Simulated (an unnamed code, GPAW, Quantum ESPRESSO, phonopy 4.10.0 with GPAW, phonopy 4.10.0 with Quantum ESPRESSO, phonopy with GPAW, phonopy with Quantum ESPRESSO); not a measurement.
## PtSe2 (P-6m2): what a setting does to phonons from forces

Wanted: convergence of finite-displacement phonons of PtSe2 (P-6m2).

Method: DFT LDA, plane waves, GBRV ultrasoft pseudopotentials (first level), in Quantum ESPRESSO 7.5.

**1. The structure**

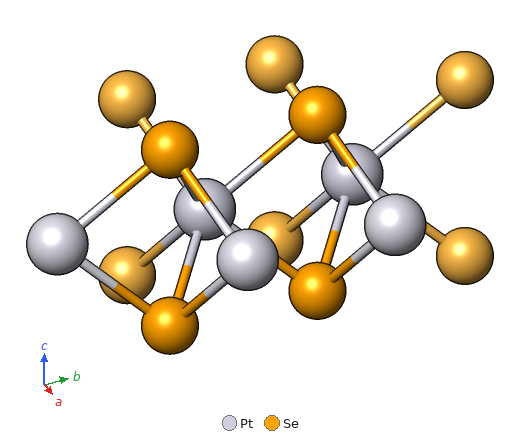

Start, viewed slightly off an axis; platinum light grey, selenium orange. 1×2×1 cells are drawn. Some periodic images of atoms are drawn too.

The cell holds 3 atoms: 1 Pt and 2 Se. Its edges and angles: a = 3.650 Å, b = 3.650 Å, c = 20.000 Å, α = 90.0°, β = 90.0°, γ = 120.0°. Vacuum lies along c.

**2. A first look**

A cheap run with smearing and empty bands tells whether the crystal has a gap, which sets the smearing width and the k meshes later on.

This step: DFT LDA, scalar-relativistic, plane waves, PAW; PAW set soft_1 (unnamed code).

The input, input.yaml:

```yaml
crystal:
  lattice:
    - [3.65, 0.0, 0.0]
    - [-1.825, 3.16099, 0.0]
    - [0.0, 0.0, 20.0]
  atoms:
    - { symbol: Pt, position: [0.333333, 0.666667, 0.5] }
    - { symbol: Se, position: [0.666667, 0.333333, 0.58325] }
    - { symbol: Se, position: [0.666667, 0.333333, 0.41675] }
kpoints:
  mp_grid: { grid: [6, 6, 1] }
hamiltonian:
  xc: lda
  pseudopotentials: { kind: paw, paw: { folder: soft_1 }, xc_functional: pbe }
scf:
  occupations: { method: gaussian, width: 0.1 }
output:
  forces: true
  stress: true
  eigenvalues: true
```

Run with:

```
$ dft run input.yaml --threads 4 --pin off --max-ram 9216MiB --backend cpu --events-out ev --progress --plain --runs-dir out
```

Numbers of over 12 decimals in the logs are rounded to 6 here.

Output:

```text
Warning: the atoms were moved onto the symmetric positions of the space group found under crystal.symmetry.tolerance 1.0e-5 (fractional; no operation is sought that the atoms, as they stand in a round, miss by more than twice it, and no atom is moved by as much as it), and the run uses the moved positions. Before a round's move an operation carried an atom to 4.87e-6 Å from where it should land, the largest such dist [...]
Engine: dft, aarch64-unknown-linux-gnu
Pseudopotentials: kind: paw
Pseudopotential: Pt, paw, valence charge 18, recommended cutoff 420 eV (normal), soft_1/Pt.paw
Pseudopotential: Se, paw, valence charge 16, recommended cutoff 420 eV (normal), soft_1/Se.paw
Functional definition: SPW92
  exchange = slater_x
  correlation = pw_c
Crystal: 3 atoms, lattice volume = 230.752 Å³
Basis set: ecut = 420 eV, 4411 PW (Γ)
[...]
E_smearing   = -0.018017  (= −TS)
  E_closure    = -0.000000  (closes the sum)
  Σ components = -23011.735832   (vs F -23011.735832, Δ=0.00e0)
--- Forces (eV/Å), atoms counted from 1 ---
  atom   1  Pt     0.00000000     0.00000000     0.00000000
  atom   2  Se    -0.00000000    -0.00000000    -2.27135331
  atom   3  Se    -0.00000000     0.00000000     2.27135331
  max |Σ_I F_I| component: 2.56e-16 eV/Å
--- Stress (GPa, compression-positive) ---
       -4.240442      -0.000000       0.000000
        0.000000      -4.240442      -0.000000
        0.000000      -0.000000      -5.249721
  P = ⅓ Tr σ = -4.5769 GPa (-45.769 kbar)
--- Band table (eV; the first three rows and the last of 7) ---
  k-point 0: bands = [... 21 lower, -3.0554, -2.4316, 0.0279, 0.0279, 0.1426, 0.1426, 1.9747, 4.0597, ... 1 higher]
  k-point 1: bands = [... 21 lower, -3.2420, -2.1747, -0.7766, -0.7458, -0.2950, 0.1649, 3.0362, 4.5591, ... 1 higher]
  k-point 2: bands = [... 21 lower, -3.4283, -2.8999, -1.4926, -1.1519, -0.3585, 0.3698, 2.9461, 4.7136, ... 1 higher]
  k-point 6: bands = [... 21 lower, -3.7858, -2.9705, -2.7211, -0.9724, -0.4741, 0.2923, 3.0769, 4.2968, ... 1 higher]
[key lines of the parts left out:]
SCF converged after 10 iterations
Free energy (F): -23011.735832 eV
Fermi energy:    -0.727089 eV
```

It took 1.4 s on 4 threads of Arm Neoverse V2, shared host; peak memory 0.44 GiB; 4.3 s of CPU time.

Worked out from the results:

```yaml
gap_on_the_k_mesh: 0 eV
area_per_atom: 3.846 Å²
```

No gap opens on this mesh, so smearing is kept.

**3. Relaxing the cell, Quantum ESPRESSO LDA**

A level has its own equilibrium cell, which is sought here; levels that aren't relaxed below take the first one's cell. Plane waves with GBRV ultrasoft potentials: the basis doesn't move with the atoms and converges with the cutoff.

This step: DFT LDA, plane waves, GBRV ultrasoft pseudopotentials (Quantum ESPRESSO 7.5).

The input, relax.py:

```python
import os
import numpy as np
from ase.io import read, write
from ase.calculators.espresso import Espresso, EspressoProfile
from ase.constraints import FixSymmetry
from ase.optimize import BFGS
from ase.filters import FrechetCellFilter

def calculator(label):
    return Espresso(profile=EspressoProfile(command='mpirun -n 4 pw.x -nk 4', pseudo_dir=os.path.abspath('pseudo')), directory=label,
                    pseudopotentials={'Pt': 'Pt.upf', 'Se': 'Se.upf'}, kpts=(15, 15, 1),
                    input_data=dict(ecutwfc=54.0, ecutrho=324.0, occupations='smearing', smearing='fd', degauss=0.00735, conv_thr=1e-10,
                                    mixing_beta=0.7, electron_maxstep=200, tprnfor=True, tstress=True, disk_io='none'))

atoms = read('POSCAR')
atoms.set_constraint(FixSymmetry(atoms, symprec=1e-3))
atoms.calc = calculator('relax')
opt = BFGS(FrechetCellFilter(atoms, mask=[1, 1, 0, 0, 0, 1]), trajectory='relax.traj')
if not opt.run(fmax=0.002, steps=80):
    raise RuntimeError('relaxation not converged')
print('cell', atoms.cell.cellpar().round(4), 'volume per atom', round(atoms.get_volume() / len(atoms), 4))
```

The input, POSCAR:

```
Pt Se
 1.0000000000000000
     3.6499999999999999    0.0000000000000000    0.0000000000000000
    -1.8250000000000000    3.1609900000000000    0.0000000000000000
     0.0000000000000000    0.0000000000000000   20.0000000000000000
 Pt  Se 
   1   2
Direct
  0.3333330000000000  0.6666670000000000  0.5000000000000000
  0.6666670000000000  0.3333330000000000  0.5832500000000000
  0.6666670000000000  0.3333330000000000  0.4167500000000001
```

Run with:

```
$ python relax.py
```

Output:

```text
[banners, grids, parts of the stress and lines that vanish by symmetry left out]
[clock times left out]
Step          Energy          fmax
BFGS:    0    -4042.309693        2.232316
BFGS:    1    -4042.551682        1.918444
BFGS:    2    -4042.867048        1.372667
BFGS:    3    -4043.000876        0.411035
[...]
BFGS:   10    -4043.017468        0.004584
BFGS:   11    -4043.017456        0.000116
cell [  3.5259   3.5259  20.      90.      90.     120.    ] volume per atom 71.7771
```

Relaxation path:

```
step  energy less that of the first step (eV)  largest force (eV/Å)  volume (Å³)
   1                                   0.0000                2.2323       230.75
   2                                  -0.2420                1.9184       226.30
   3                                  -0.5574                1.2787       203.16
   4                                  -0.6912                0.4110       212.74
   5                                  -0.7015                0.1259       211.04
   6                                  -0.7022                0.0700       210.92
   7                                  -0.7031                0.0243       211.17
   8                                  -0.7052                0.0476       212.41
   9                                  -0.7070                0.0637       214.10
  10                                  -0.7077                0.0287       215.23
  11                                  -0.7078                0.0046       215.38
  12                                  -0.7078                0.0001       215.33
```

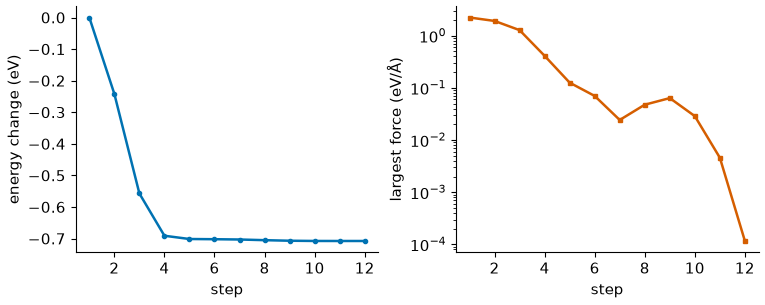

Energy and largest force along the relaxation.

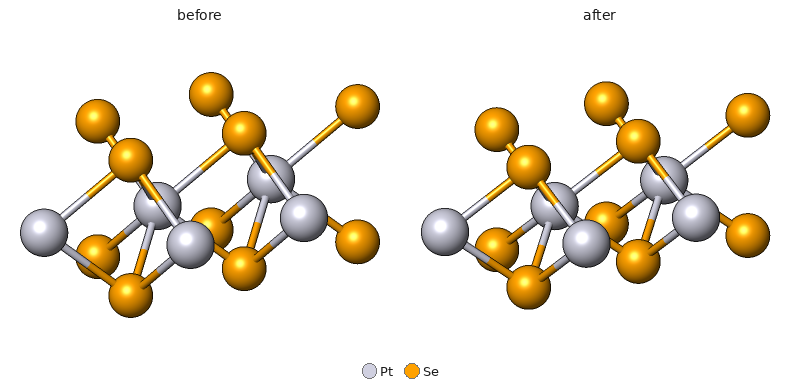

Before and after, at one scale.

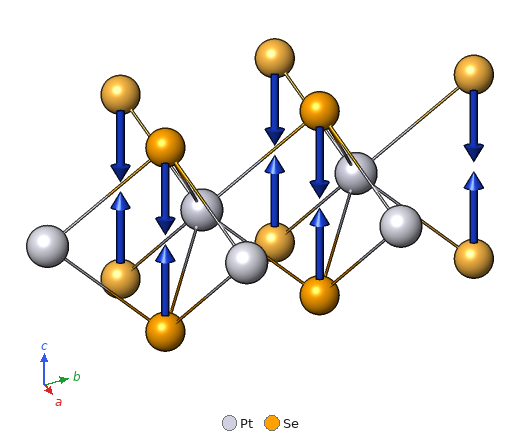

Displacements in the relaxation, exaggerated, measured against the changing cell; the longest in the cell stands for 0.19 Å. 1×2×1 cells are drawn. Some periodic images of atoms are drawn too.

```
cell as run  before  after  change
      a (Å)   3.650  3.526  -3.4 %
      b (Å)   3.650  3.526  -3.4 %
```

The atoms that moved most (Å, along periodic axes as changes of fractional coordinates times the final cell, across vacuum about the mean position):

```
atom     dx     dy      dz  length
 Se2  0.000  0.000  -0.186   0.186
 Se3  0.000  0.000   0.186   0.186
```

Final coordinates:

```cif
data_structure
_symmetry_space_group_name_H-M 'P 1'
_symmetry_Int_Tables_number 1
_cell_length_a 3.5259
_cell_length_b 3.5259
_cell_length_c 20.0000
_cell_angle_alpha 90.000
_cell_angle_beta 90.000
_cell_angle_gamma 120.000
_cell_volume 215.33
loop_
_atom_site_label
_atom_site_type_symbol
_atom_site_fract_x
_atom_site_fract_y
_atom_site_fract_z
_atom_site_occupancy
Pt1 Pt 0.33333 0.66667 0.50000 1
Se2 Se 0.66667 0.33333 0.57393 1
Se3 Se 0.66667 0.33333 0.42607 1
```

Numbers from this step:

```yaml
area_per_atom: 3.589 Å²
```

The cutoff is raised for this step, since the stress converges more slowly than the forces and a low one would shrink the cell.

**4. Displaced cells, Quantum ESPRESSO LDA (own cell)**

At the zone centre all cells move alike, so single atoms of the unit cell are moved, by 0.02 Å along the few directions that symmetry leaves unlike. A plane-wave run of another program serves as the yardstick of the series.

The input, forces.py:

```python
import os
import numpy as np
from ase.io import read, write
from ase.calculators.espresso import Espresso, EspressoProfile
from glob import glob

def calculator(label):
    return Espresso(profile=EspressoProfile(command='mpirun -n 4 pw.x -nk 4', pseudo_dir=os.path.abspath('pseudo')), directory=label,
                    pseudopotentials={'Pt': 'Pt.upf', 'Se': 'Se.upf'}, kpts=(15, 15, 1),
                    input_data=dict(ecutwfc=40.0, ecutrho=240.0, occupations='smearing', smearing='fd', degauss=0.00735, conv_thr=1e-10,
                                    mixing_beta=0.7, electron_maxstep=200, tprnfor=True, tstress=False, disk_io='none'))

forces = []
for name in sorted(glob('POSCAR-*')):
    atoms = read(name, format='vasp')
    atoms.calc = calculator(name.replace('POSCAR', 'disp'))
    forces.append(atoms.get_forces())
    print(name, 'energy', round(atoms.get_potential_energy(), 6), 'eV  largest force', round(float(abs(forces[-1]).max()), 5), 'eV/A', flush=True)
np.save('forces.npy', np.array(forces))
```

The input, POSCAR:

```
Pt Se
 1.0000000000000000
     3.5259269188869085    0.0000000000000000    0.0000000000000000
    -1.7629634844434541    3.0535422692097001    0.0000000000000000
     0.0000000000000000    0.0000000000000000   20.0000000000000000
 Pt  Se 
   1   2
Direct
  0.3333333333333334  0.6666666666666666  0.5000000000000000
  0.6666666666666666  0.3333333333333334  0.5739306000000000
  0.6666666666666666  0.3333333333333334  0.4260694000000000
```

The input, displace.py:

```python
import phonopy
from phonopy.interface.calculator import read_crystal_structure, write_supercells_with_displacements

cell, info = read_crystal_structure('POSCAR', interface_mode='vasp')
ph = phonopy.Phonopy(cell, supercell_matrix=[1, 1, 1], primitive_matrix='P')
ph.generate_displacements(distance=0.02, is_diagonal=False)
write_supercells_with_displacements('vasp', ph.supercell, ph.supercells_with_displacements)
ph.save('phonopy_disp.yaml')
print(len(ph.supercells_with_displacements), 'displaced supercells of', len(ph.supercell), 'atoms')
```

Run with:

```
$ python displace.py
$ python forces.py
```

Output:

```text
POSCAR-001 energy -4042.993734 eV  largest force 0.1156 eV/A
POSCAR-002 energy -4042.993645 eV  largest force 0.12445 eV/A
POSCAR-003 energy -4042.994248 eV  largest force 0.06553 eV/A
POSCAR-004 energy -4042.99344 eV  largest force 0.14843 eV/A
POSCAR-005 energy -4042.993299 eV  largest force 0.16029 eV/A
```

The largest force components lie between 0.066 and 0.16 eV/Å. The forces are taken at 40 Ry, well under the cutoff of the relaxation, so they carry a larger basis error.

**5. Force constants by phonopy, Quantum ESPRESSO LDA (own cell)**

Forces over shifts give the constants, symmetry fills in the rest, and the drift of the forces is removed so that the acoustic modes vanish at Γ.

The input, phonons.py:

```python
import numpy as np
import phonopy

ph = phonopy.load('phonopy_disp.yaml', produce_fc=False, is_nac=False)
f = np.load('forces.npy')
ph.forces = f - f.mean(axis=1, keepdims=True)
ph.produce_force_constants()
ph.symmetrize_force_constants()
ph.run_qpoints([[0, 0, 0]])
print('THz', np.round(ph.qpoints.frequencies[0], 3))
ph.set_irreps([0, 0, 0], degeneracy_tolerance=0.05)
ph.show_irreps()
```

Run with:

```
$ python phonons.py
```

Output:

```text
THz [-0.     0.     0.     3.37   3.37   4.022  4.022  4.171  6.18 ]

-------------------------------
  Irreducible representations
-------------------------------
q-point: [0. 0. 0.]
Point group: -6m2
Point group at q-point: -6m2

Original rotation matrices:

     1         2         3         4         5         6
 --------  --------  --------  --------  --------  --------
  1  0  0  -1  1  0   0 -1  0   1  0  0  -1  1  0   0 -1  0
  0  1  0  -1  0  0   1 -1  0   0  1  0  -1  0  0   1 -1  0
  0  0  1   0  0 -1   0  0  1   0  0 -1   0  0  1   0  0 -1

     7         8         9        10        11        12
 --------  --------  --------  --------  --------  --------
  0 -1  0   1  0  0  -1  1  0   0 -1  0   1  0  0  -1  1  0
 -1  0  0   1 -1  0   0  1  0  -1  0  0   1 -1  0   0  1  0
  0  0 -1   0  0  1   0  0 -1   0  0  1   0  0 -1   0  0  1

Transformation matrix:

 1.000  0.000  0.000
 0.000  1.000  0.000
 0.000  0.000  1.000

Rotation matrices after transformation matrix:

     E        S3        C3        sgh       C3        S3
 --------  --------  --------  --------  --------  --------
  1  0  0  -1  1  0   0 -1  0   1  0  0  -1  1  0   0 -1  0
  0  1  0  -1  0  0   1 -1  0   0  1  0  -1  0  0   1 -1  0
  0  0  1   0  0 -1   0  0  1   0  0 -1   0  0  1   0  0 -1

    C'2       sgv       C'2       sgv       C'2       sgv
 --------  --------  --------  --------  --------  --------
  0 -1  0   1  0  0  -1  1  0   0 -1  0   1  0  0  -1  1  0
 -1  0  0   1 -1  0   0  1  0  -1  0  0   1 -1  0   0  1  0
  0  0 -1   0  0  1   0  0 -1   0  0  1   0  0 -1   0  0  1

Character table:

  1 (  -0.000): Not found. Try adjusting tolerance value in IRREPS.
    ( 3,   0.0) ( 2, 180.0) ( 0,   0.0) ( 1,   0.0) ( 0,   0.0) ( 2, 180.0)
    ( 1, 180.0) ( 1,   0.0) ( 1, 180.0) ( 1,   0.0) ( 1, 180.0) ( 1,   0.0)

  4 (   3.370): E''
    ( 2,   0.0) ( 1,   0.0) ( 1, 180.0) ( 2, 180.0) ( 1, 180.0) ( 1,   0.0)
    ( 0,   0.0) ( 0,   0.0) ( 0,   0.0) ( 0,   0.0) ( 0,   0.0) ( 0,   0.0)

  6 (   4.022): E'
    ( 2,   0.0) ( 1, 180.0) ( 1, 180.0) ( 2,   0.0) ( 1, 180.0) ( 1, 180.0)
    ( 0,   0.0) ( 0,   0.0) ( 0,   0.0) ( 0,   0.0) ( 0,   0.0) ( 0,   0.0)

  8 (   4.171): A2''
    ( 1,   0.0) ( 1, 180.0) ( 1,   0.0) ( 1, 180.0) ( 1,   0.0) ( 1, 180.0)
    ( 1, 180.0) ( 1,   0.0) ( 1, 180.0) ( 1,   0.0) ( 1, 180.0) ( 1,   0.0)

  9 (   6.180): A1'
    ( 1,   0.0) ( 1,   0.0) ( 1,   0.0) ( 1,   0.0) ( 1,   0.0) ( 1,   0.0)
    ( 1,   0.0) ( 1,   0.0) ( 1,   0.0) ( 1,   0.0) ( 1,   0.0) ( 1,   0.0)
```

Numbers from this step:

- highest optical zone-centre mode (no LO-TO term): 206.2 cm⁻¹
- lowest optical zone-centre mode: 112.4 cm⁻¹

No LO-TO term; unit eigenvectors of the mass-weighted matrix. Modes at Γ, with each element's share of the kinetic energy:

```
mode  frequency (cm⁻¹)  Pt %  Se %
   1               0.0    55    45
   2               0.0    55    45
   3               0.0    55    45
   4             112.4     0   100
   5             112.4     0   100
   6             134.2    45    55
   7             134.2    45    55
   8             139.1    45    55
   9             206.2     0   100
```

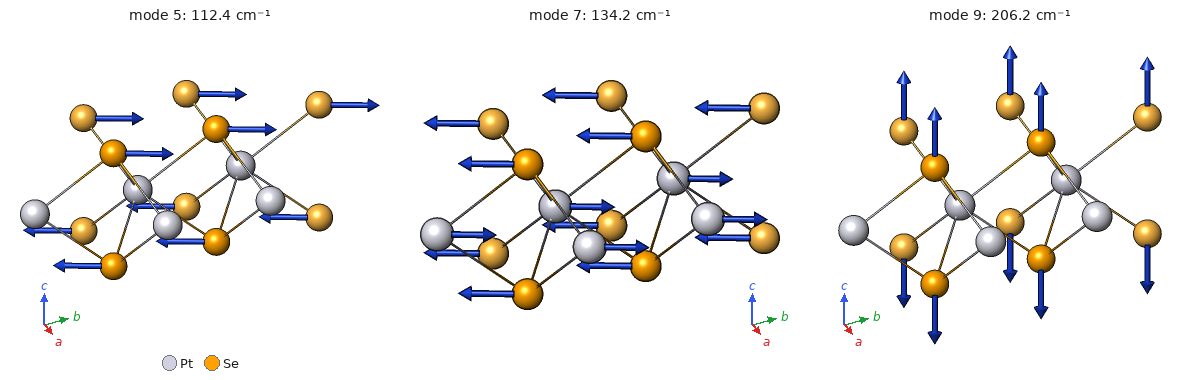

Displacement patterns of modes 5, 7 and 9 at Γ; arrows are exaggerated. 1×2×1 cells are drawn. Some periodic images of atoms are drawn too.

The lowest optical mode at Γ lies at 112 cm⁻¹.

**6. Displaced cells, cutoff 800 eV**

The cutoff sets the plane-wave basis or, with atomic orbitals, the real-space grid on which the energy ripples as atoms move; second derivatives magnify both errors, so it is scanned. Plane waves don't move with the atoms and converge with the cutoff; the PAW setups add fixed atomic parts.

This step: DFT LDA, scalar-relativistic, plane waves, GPAW PAW setups (GPAW 26.7.0).

The input, forces.py:

```python
import os
import numpy as np
from ase.io import read, write
from gpaw import GPAW, PW, FermiDirac
from glob import glob
from ase.parallel import parprint, world

def calculator(label):
    return GPAW(mode=PW(800), xc='LDA', kpts={'size': (15, 15, 1), 'gamma': True}, occupations=FermiDirac(0.1),
                convergence={'forces': 1e-4, 'density': 1e-7}, maxiter=200, txt=label + '.txt')

forces = []
for name in sorted(glob('POSCAR-*')):
    atoms = read(name, format='vasp')
    atoms.calc = calculator(name.replace('POSCAR', 'disp'))
    forces.append(atoms.get_forces())
    parprint(name, 'energy', round(atoms.get_potential_energy(), 6), 'eV  largest force', round(float(abs(forces[-1]).max()), 5), 'eV/A', flush=True)
if world.rank == 0:
    np.save('forces.npy', np.array(forces))
```

POSCAR is that of step 4.

displace.py is that of step 4.

Run with:

```
$ python displace.py
$ mpirun -n 4 gpaw python forces.py
```

Output:

```text
POSCAR-001 energy -15.831198 eV  largest force 0.11208 eV/A
POSCAR-002 energy -15.831056 eV  largest force 0.11981 eV/A
POSCAR-003 energy -15.831716 eV  largest force 0.06401 eV/A
POSCAR-004 energy -15.830456 eV  largest force 0.14404 eV/A
```

The run was cut off at its time limit.

The time allotted to this level ran out, so this level gives no phonons.

**7. Forces on displaced atoms, cutoff 200 eV**

forces.py, as its differences from that of step 6:

```diff
@@ -8,3 +8,3 @@
 def calculator(label):
-    return GPAW(mode=PW(800), xc='LDA', kpts={'size': (15, 15, 1), 'gamma': True}, occupations=FermiDirac(0.1),
+    return GPAW(mode=PW(200), xc='LDA', kpts={'size': (15, 15, 1), 'gamma': True}, occupations=FermiDirac(0.1),
                 convergence={'forces': 1e-4, 'density': 1e-7}, maxiter=200, txt=label + '.txt')
```

POSCAR is that of step 6.

displace.py is that of step 6.

Output:

```text
POSCAR-001 energy -14.513071 eV  largest force 0.1065 eV/A
POSCAR-002 energy -14.512905 eV  largest force 0.1161 eV/A
POSCAR-003 energy -14.513551 eV  largest force 0.0616 eV/A
POSCAR-004 energy -14.512867 eV  largest force 0.11573 eV/A
POSCAR-005 energy -14.512383 eV  largest force 0.18837 eV/A
```

The largest force components lie between 0.062 and 0.19 eV/Å.

**8. Force constants by phonopy, cutoff 200 eV**

phonons.py is that of step 5.

Run with:

```
$ python phonons.py
```

Output:

```text
THz [-0.    -0.     0.     3.292  3.292  3.86   3.86   4.024  6.178]

-------------------------------
  Irreducible representations
-------------------------------
q-point: [0. 0. 0.]
Point group: -6m2
Point group at q-point: -6m2

Original rotation matrices:

     1         2         3         4         5         6
 --------  --------  --------  --------  --------  --------
  1  0  0  -1  1  0   0 -1  0   1  0  0  -1  1  0   0 -1  0
  0  1  0  -1  0  0   1 -1  0   0  1  0  -1  0  0   1 -1  0
  0  0  1   0  0 -1   0  0  1   0  0 -1   0  0  1   0  0 -1

     7         8         9        10        11        12
 --------  --------  --------  --------  --------  --------
[...]
Transformation matrix:

 1.000  0.000  0.000
 0.000  1.000  0.000
 0.000  0.000  1.000

Rotation matrices after transformation matrix:

     E        S3        C3        sgh       C3        S3
 --------  --------  --------  --------  --------  --------
[...]
C'2       sgv       C'2       sgv       C'2       sgv
 --------  --------  --------  --------  --------  --------
[...]
-1  0  0   1 -1  0   0  1  0  -1  0  0   1 -1  0   0  1  0
  0  0 -1   0  0  1   0  0 -1   0  0  1   0  0 -1   0  0  1

Character table:

  1 (  -0.000): Not found. Try adjusting tolerance value in IRREPS.
    ( 3,   0.0) ( 2, 180.0) ( 0,   0.0) ( 1,   0.0) ( 0,   0.0) ( 2, 180.0)
    ( 1, 180.0) ( 1,   0.0) ( 1, 180.0) ( 1,   0.0) ( 1, 180.0) ( 1,   0.0)

  4 (   3.292): E''
    ( 2,   0.0) ( 1,   0.0) ( 1, 180.0) ( 2, 180.0) ( 1, 180.0) ( 1,   0.0)
[...]
6 (   3.860): E'
[...]
8 (   4.024): A2''
[...]
9 (   6.178): A1'
    ( 1,   0.0) ( 1,   0.0) ( 1,   0.0) ( 1,   0.0) ( 1,   0.0) ( 1,   0.0)
    ( 1,   0.0) ( 1,   0.0) ( 1,   0.0) ( 1,   0.0) ( 1,   0.0) ( 1,   0.0)
```

The highest optical mode goes from 206.2 cm⁻¹ in the first run to 206.1 cm⁻¹ in the same cell.

(Continued in part 2 of 2.)

[Host names and launcher messages were left out of these logs when they were recorded.]

[Logs are printed without paths, hosts, clocks, repeated set-up lines and the standing remarks that a program may print on its own settings, such as how far it seeks lower states.]

[Hosts, paths, dates, database ids (printed as entryN), source tags and the programs' standing remarks are cut or masked in the printed files.]
